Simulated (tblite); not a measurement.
**Run report: CH₈BSi₂, geometry relaxation (part 1 of 2)**

CH₈BSi₂, multiplicity 2, SMILES [CH2]B([SiH3])[SiH3], computed with GFN2-xTB geometry optimisation, gas phase (tblite 0.8.0).

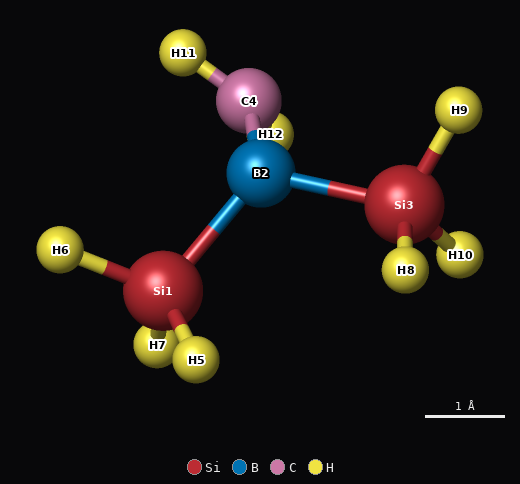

**Figure 1.** The starting structure (ball-and-stick view, seen at a tilt; atoms are numbered from 1 in the order of the input). Bond lengths as drawn: B–C 1.56 Å, B–Si 1.94 to 1.95 Å, C–H 1.04 Å and H–Si 1.41 to 1.44 Å.

**Input**
```
{"job": {"kind": "relax", "xc": "GFN2-xTB", "basis": "xTB"}, "charge": 0, "multiplicity": 2}
Si     1.798767     0.032148    -0.278782
B      0.351996     1.284817     0.071714
Si    -1.396512     0.712633    -0.544739
C      0.389699     1.997330     1.460365
H      1.498691    -0.714142    -1.444558
H      3.009395     0.785928    -0.499645
H      1.995591    -0.825160     0.827590
H     -1.304918     0.090237    -1.805826
H     -2.259255     1.832443    -0.659267
H     -1.982521    -0.185167     0.401713
H      1.127844     2.711829     1.589098
H      0.198469     1.391525     2.286547
```

The first line tells a small driver script what to run in tblite; the rest is the geometry in Å.

Launched with:
```bash
OMP_NUM_THREADS=1 python <driver script> task.json out
```

**Log**
```
step      E/eV     max force
  0    -292.99713    3.830
  1    -293.33884    1.261
  2    -293.44049    1.427
  3    -293.55786    0.966
  4    -293.63832    0.730
  5    -293.70151    0.691
  6    -293.75162    0.491
  7    -293.79366    0.591
  8    -293.82590    0.739
  9    -293.88620    0.808
 10    -293.94395    0.742
 11    -293.97825    0.480
 12    -293.99784    0.377
 13    -294.01426    0.395
 14    -294.02796    0.385
 15    -294.03960    0.491
 16    -294.05214    0.377
 17    -294.07421    0.346
 18    -294.08587    0.332
 19    -294.09447    0.285
 20    -294.09980    0.230
 21    -294.10661    0.249
 22    -294.11452    0.347
 23    -294.12145    0.278
 24    -294.12493    0.138
 25    -294.12688    0.263
 26    -294.12924    0.128
 27    -294.13249    0.152
 28    -294.13503    0.125
 29    -294.13585    0.074
 30    -294.13644    0.058
 31    -294.13694    0.080
 32    -294.13763    0.080
 33    -294.13828    0.062
 34    -294.13870    0.050
 35    -294.13892    0.049
 36    -294.13912    0.048
 37    -294.13937    0.044
 38    -294.13963    0.037
 39    -294.13983    0.033
 40    -294.13998    0.032
 41    -294.14013    0.037
 42    -294.14031    0.045
 43    -294.14053    0.046
 44    -294.14073    0.040
 45    -294.14086    0.027
 46    -294.14094    0.026
 47    -294.14101    0.025
 48    -294.14106    0.020
 49    -294.14110    0.024
 50    -294.14115    0.023
 51    -294.14120    0.017
 52    -294.14124    0.014
 53    -294.14125    0.010
 54    -294.14126    0.010
 55    -294.14127    0.010
 56    -294.14130    0.019
 57    -294.14135    0.025
 58    -294.14140    0.023
 59    -294.14145    0.023
 60    -294.14151    0.025
 61    -294.14160    0.038
 62    -294.14175    0.058
 63    -294.14196    0.060
 64    -294.14216    0.035
 65    -294.14232    0.034
 66    -294.14250    0.040
 67    -294.14286    0.092
 68    -294.14363    0.172
 69    -294.14473    0.224
 70    -294.14585    0.159
 71    -294.14287    0.229
 72    -294.14702    0.033
 73    -294.14720    0.032
 74    -294.14744    0.083
 75    -294.14766    0.050
 76    -294.14797    0.029
 77    -294.14887    0.031
 78    -294.14893    0.125
 79    -294.14950    0.026
 80    -294.14970    0.020
 81    -294.14977    0.069
 82    -294.14998    0.024
 83    -294.15008    0.023
 84    -294.15064    0.061
 85    -294.15112    0.057
 86    -294.15182    0.113
 87    -294.15236    0.082
 88    -294.15285    0.083
 89    -294.15311    0.041
 90    -294.15323    0.031
 91    -294.15345    0.036
 92    -294.15353    0.032
 93    -294.15373    0.039
 94    -294.15385    0.030
 95    -294.15394    0.022
 96    -294.15398    0.018
 97    -294.15402    0.024
 98    -294.15407    0.027
 99    -294.15412    0.022
100    -294.15417    0.018
101    -294.15421    0.023
102    -294.15424    0.021
103    -294.15427    0.020
104    -294.15432    0.020
105    -294.15437    0.019
106    -294.15443    0.023
107    -294.15449    0.025
108    -294.15455    0.017
109    -294.15458    0.016
110    -294.15462    0.016
111    -294.15467    0.020
112    -294.15476    0.029
113    -294.15489    0.032
114    -294.15502    0.026
115    -294.15511    0.022
116    -294.15517    0.023
117    -294.15524    0.027
118    -294.15533    0.027
119    -294.15542    0.033
120    -294.15548    0.024
121    -294.15554    0.021
122    -294.15559    0.018
123    -294.15564    0.020
124    -294.15569    0.019
125    -294.15574    0.016
126    -294.15579    0.020
127    -294.15586    0.022
128    -294.15595    0.027
129    -294.15606    0.031
130    -294.15619    0.036
131    -294.15637    0.037
132    -294.15661    0.037
133    -294.15688    0.044
134    -294.15718    0.052
135    -294.15747    0.064
136    -294.15797    0.060
137    -294.15868    0.084
138    -294.15925    0.070
139    -294.15969    0.087
140    -294.16004    0.048
141    -294.16030    0.043
142    -294.16063    0.065
143    -294.16102    0.062
144    -294.16128    0.062
145    -294.16139    0.048
146    -294.16162    0.034
147    -294.16176    0.027
148    -294.16197    0.036
149    -294.16212    0.040
150    -294.16232    0.049
151    -294.16252    0.041
152    -294.16281    0.040
153    -294.16306    0.035
154    -294.16322    0.025
155    -294.16315    0.069
156    -294.16337    0.035
157    -294.16343    0.028
158    -294.16365    0.021
159    -294.16377    0.023
160    -294.16390    0.026
161    -294.16396    0.023
162    -294.16400    0.019
163    -294.16405    0.016
164    -294.16413    0.017
165    -294.16418    0.015
166    -294.16421    0.013
167    -294.16423    0.012
168    -294.16425    0.011
169    -294.16427    0.014
170    -294.16429    0.016
171    -294.16430    0.013
172    -294.16431    0.010
173    -294.16432    0.007
```

**Trajectory as extended XYZ (Å, eV, eV/Å), 26 frames, from step=0 to step=173**
```
12
Properties=species:S:1:pos:R:3:forces:R:3 step=0 energy=-292.99713
Si    1.7988    0.0321   -0.2788    0.0680   1.6120  -0.3440
B     0.3520    1.2848    0.0717   -0.4920   0.6580   2.5590
Si   -1.3965    0.7126   -0.5447    0.5440   0.3810   0.5290
C     0.3897    1.9973    1.4604    0.2290  -1.6850  -3.4320
H     1.4987   -0.7141   -1.4446   -0.0570  -0.8010  -0.9180
H     3.0094    0.7859   -0.4996    0.6870   0.0690  -0.1050
H     1.9956   -0.8252    0.8276    0.1890  -0.8390   0.8800
H    -1.3049    0.0902   -1.8058   -0.1460  -0.7050  -1.2430
H    -2.2593    1.8324   -0.6593   -0.8580   0.8080  -0.1830
H    -1.9825   -0.1852    0.4017   -0.4240  -0.5920   0.4520
H     1.1278    2.7118    1.5891    1.1280   1.3150   0.6200
H     0.1985    1.3915    2.2865   -0.8690  -0.2210   1.1840
12
Properties=species:S:1:pos:R:3:forces:R:3 step=7 energy=-293.79366
Si    1.8564    0.0949   -0.3407   -0.0460   0.2690  -0.0080
B     0.3172    1.2223    0.1914    0.1670  -0.0600   0.1890
Si   -1.4704    0.7035   -0.5515    0.4900   0.1310   0.3040
C     0.5781    1.9001    1.4669   -0.4550   0.1330  -0.3100
H     1.5401   -0.7642   -1.4875    0.1640  -0.0120  -0.1440
H     3.1461    0.7891   -0.5226   -0.0940  -0.1380  -0.0490
H     2.0102   -0.8334    0.7934    0.1680  -0.1170  -0.0430
H    -1.3577    0.0436   -1.8683   -0.1480   0.0470   0.1030
H    -2.3570    1.8748   -0.6922   -0.0500  -0.1590  -0.0380
H    -2.0596   -0.2470    0.4084   -0.1920  -0.0070  -0.1340
H     1.2148    2.7539    1.6776    0.1440  -0.4550  -0.0050
H     0.0091    1.5768    2.3293   -0.1490   0.3680   0.1340
12
Properties=species:S:1:pos:R:3:forces:R:3 step=14 energy=-294.02796
Si    1.8905    0.1061   -0.3757    0.1180  -0.2170   0.1640
B     0.3258    1.1610    0.2933    0.1010  -0.1250  -0.1040
Si   -1.4375    0.7042   -0.4918   -0.2070  -0.0670  -0.0740
C     0.5056    1.9289    1.5110   -0.1770  -0.0500  -0.0300
H     1.6556   -0.7502   -1.5642    0.0090   0.2460   0.0730
H     3.2164    0.7614   -0.5727   -0.3840  -0.0220   0.0150
H     2.1139   -0.8758    0.7143    0.1130  -0.0030  -0.1140
H    -1.4340    0.0593   -1.8154    0.1630  -0.0250  -0.0470
H    -2.3920    1.8071   -0.7051    0.0780   0.1040   0.1070
H    -2.1768   -0.2631    0.3448    0.0610   0.0310   0.0870
H     1.3539    2.5627    1.7224    0.0730   0.0110   0.0590
H    -0.1941    1.9129    2.3433    0.0510   0.1160  -0.1350
12
Properties=species:S:1:pos:R:3:forces:R:3 step=21 energy=-294.10661
Si    1.8674    0.0467   -0.3193    0.2030  -0.1450  -0.0050
B     0.3131    1.0980    0.3117   -0.0560   0.0110   0.1320
Si   -1.4522    0.6899   -0.4975   -0.0950  -0.0220   0.0050
C     0.4759    1.9342    1.4839    0.0090  -0.0570   0.0720
H     1.6745   -0.6597   -1.5965   -0.1000  -0.0810   0.0150
H     3.1111    0.7994   -0.5773   -0.0600   0.1100   0.1250
H     2.2315   -0.9690    0.6983   -0.0160   0.0470  -0.1660
H    -1.3718    0.0501   -1.8288   -0.0390   0.0600   0.1000
H    -2.3586    1.8489   -0.6502    0.0820  -0.0800  -0.0120
H    -2.1839   -0.2589    0.3809    0.0710   0.0750  -0.1020
H     1.3809    2.4766    1.7267    0.0070   0.0610  -0.0330
H    -0.2607    2.0581    2.2723   -0.0050   0.0210  -0.1310
12
Properties=species:S:1:pos:R:3:forces:R:3 step=28 energy=-294.13503
Si    1.8804    0.0023   -0.3124   -0.1190  -0.0200   0.0320
B     0.3193    1.0306    0.3608    0.0100   0.0090  -0.0200
Si   -1.4415    0.6879   -0.4813   -0.0220  -0.0150  -0.0220
C     0.4725    1.9308    1.4804   -0.0120   0.0110   0.0610
H     1.6401   -0.6601   -1.6072    0.0360  -0.0190   0.0240
H     3.0414    0.8835   -0.5149    0.0500   0.0220   0.0020
H     2.3106   -1.0426    0.6330    0.0300  -0.0250  -0.0540
H    -1.3648    0.0649   -1.8152   -0.0230   0.0230   0.0150
H    -2.3236    1.8599   -0.6359    0.0450  -0.0230   0.0000
H    -2.1881   -0.2563    0.3746   -0.0230  -0.0080  -0.0150
H     1.3881    2.4549    1.7234   -0.0110   0.0620  -0.0110
H    -0.3071    2.1585    2.1990    0.0360  -0.0160  -0.0110
12
Properties=species:S:1:pos:R:3:forces:R:3 step=35 energy=-294.13892
Si    1.8712   -0.0021   -0.3065    0.0040  -0.0200  -0.0040
B     0.3188    1.0338    0.3650    0.0080  -0.0370   0.0310
Si   -1.4407    0.6805   -0.4778   -0.0030   0.0080  -0.0050
C     0.4739    1.9369    1.4838   -0.0200   0.0220  -0.0050
H     1.6463   -0.6709   -1.5997    0.0040   0.0100  -0.0120
H     3.0292    0.8883   -0.5001    0.0300   0.0080  -0.0070
H     2.3295   -1.0645    0.6049   -0.0070  -0.0020   0.0080
H    -1.3726    0.0725   -1.8171    0.0010  -0.0080  -0.0010
H    -2.3045    1.8620   -0.6350   -0.0070   0.0170   0.0100
H    -2.1989   -0.2620    0.3683   -0.0170  -0.0090  -0.0080
H     1.3807    2.4829    1.7142   -0.0230   0.0140  -0.0070
H    -0.3057    2.1569    2.2042    0.0290  -0.0030   0.0020
12
Properties=species:S:1:pos:R:3:forces:R:3 step=42 energy=-294.14031
Si    1.8754   -0.0059   -0.3052    0.0130  -0.0120  -0.0130
B     0.3184    1.0186    0.3777   -0.0010   0.0200   0.0050
Si   -1.4442    0.6780   -0.4742    0.0410   0.0060   0.0170
C     0.4702    1.9412    1.4826    0.0120  -0.0010   0.0040
H     1.6545   -0.6666   -1.6047   -0.0030   0.0190   0.0070
H     3.0362    0.8842   -0.4993   -0.0030  -0.0080   0.0090
H     2.3340   -1.0752    0.5990   -0.0070   0.0080   0.0030
H    -1.3747    0.0739   -1.8150    0.0090   0.0030  -0.0070
H    -2.2974    1.8680   -0.6276   -0.0010   0.0080   0.0080
H    -2.2142   -0.2660    0.3570   -0.0290  -0.0170   0.0150
H     1.3696    2.5052    1.7019   -0.0130  -0.0180  -0.0370
H    -0.3006    2.1591    2.2121   -0.0180  -0.0080  -0.0100
12
Properties=species:S:1:pos:R:3:forces:R:3 step=49 energy=-294.14110
Si    1.8787   -0.0091   -0.3042    0.0070   0.0070  -0.0060
B     0.3210    1.0093    0.3833   -0.0220  -0.0010  -0.0080
Si   -1.4429    0.6734   -0.4663    0.0020  -0.0040   0.0030
C     0.4679    1.9403    1.4812    0.0040   0.0030  -0.0230
H     1.6554   -0.6562   -1.6091    0.0010   0.0020   0.0000
H     3.0399    0.8812   -0.4924    0.0030  -0.0050   0.0090
H     2.3345   -1.0813    0.5972   -0.0040  -0.0030  -0.0030
H    -1.3686    0.0790   -1.8121    0.0030   0.0050   0.0060
H    -2.2869    1.8720   -0.6159    0.0060  -0.0080   0.0070
H    -2.2306   -0.2696    0.3524    0.0010   0.0020   0.0010
H     1.3624    2.5177    1.6803   -0.0040  -0.0030   0.0100
H    -0.3035    2.1576    2.2099    0.0020   0.0060   0.0030
12
Properties=species:S:1:pos:R:3:forces:R:3 step=56 energy=-294.14130
Si    1.8796   -0.0089   -0.3046    0.0060   0.0180   0.0000
B     0.3195    1.0076    0.3826    0.0060  -0.0030  -0.0020
Si   -1.4436    0.6699   -0.4632   -0.0110  -0.0030  -0.0020
C     0.4666    1.9425    1.4766   -0.0010  -0.0020   0.0030
H     1.6577   -0.6517   -1.6116    0.0020   0.0020  -0.0070
H     3.0444    0.8791   -0.4853   -0.0090  -0.0080   0.0070
H     2.3322   -1.0845    0.5934   -0.0030  -0.0110   0.0050
H    -1.3668    0.0812   -1.8109   -0.0030  -0.0020   0.0010
H    -2.2837    1.8710   -0.6093   -0.0040  -0.0010   0.0020
H    -2.2363   -0.2721    0.3525    0.0090   0.0020  -0.0030
H     1.3610    2.5187    1.6775    0.0140   0.0090  -0.0010
H    -0.3033    2.1617    2.2064   -0.0060   0.0000  -0.0020
12
Properties=species:S:1:pos:R:3:forces:R:3 step=63 energy=-294.14196
Si    1.8833   -0.0084   -0.3039   -0.0270  -0.0510   0.0170
B     0.3225    1.0128    0.3739    0.0020   0.0020   0.0100
Si   -1.4473    0.6639   -0.4576    0.0110   0.0030   0.0040
C     0.4724    1.9548    1.4620    0.0000   0.0050   0.0000
H     1.6780   -0.6190   -1.6301    0.0070   0.0110   0.0070
H     3.0624    0.8645   -0.4374    0.0250   0.0140  -0.0010
H     2.2991   -1.1132    0.5806   -0.0140   0.0210  -0.0220
H    -1.3775    0.0783   -1.8070   -0.0040   0.0180  -0.0090
H    -2.2962    1.8619   -0.5789    0.0000  -0.0070  -0.0180
H    -2.2325   -0.2889    0.3509    0.0140  -0.0080   0.0200
H     1.3660    2.5338    1.6651   -0.0290  -0.0160  -0.0170
H    -0.3029    2.1740    2.1865    0.0130   0.0080   0.0100
12
Properties=species:S:1:pos:R:3:forces:R:3 step=70 energy=-294.14585
Si    1.8840   -0.0227   -0.2889    0.0750   0.1260  -0.0640
B     0.3294    1.0220    0.3547   -0.0550  -0.0130  -0.0110
Si   -1.4531    0.6353   -0.4301   -0.0010  -0.0150  -0.0240
C     0.4790    2.0063    1.4034   -0.0130  -0.0180   0.0150
H     1.7913   -0.4533   -1.6948   -0.0280  -0.0150  -0.0140
H     3.1251    0.7787   -0.2188   -0.0480  -0.0460   0.0210
H     2.1389   -1.2409    0.4892    0.0130  -0.0740   0.0430
H    -1.4382    0.1114   -1.8060    0.0340  -0.0160   0.0010
H    -2.3469    1.8031   -0.4877   -0.0210   0.0230   0.0210
H    -2.1645   -0.3721    0.3820    0.0100   0.0000   0.0000
H     1.3682    2.5975    1.5714    0.0620   0.0400   0.0000
H    -0.2859    2.2492    2.1299   -0.0270   0.0090   0.0120
```

The GFN2-xTB geometry optimisation behind this (12 atoms in its input) needed 1.4 s of wall time on one thread of Arm Neoverse V2. The host was shared with other jobs, which can slow a run.
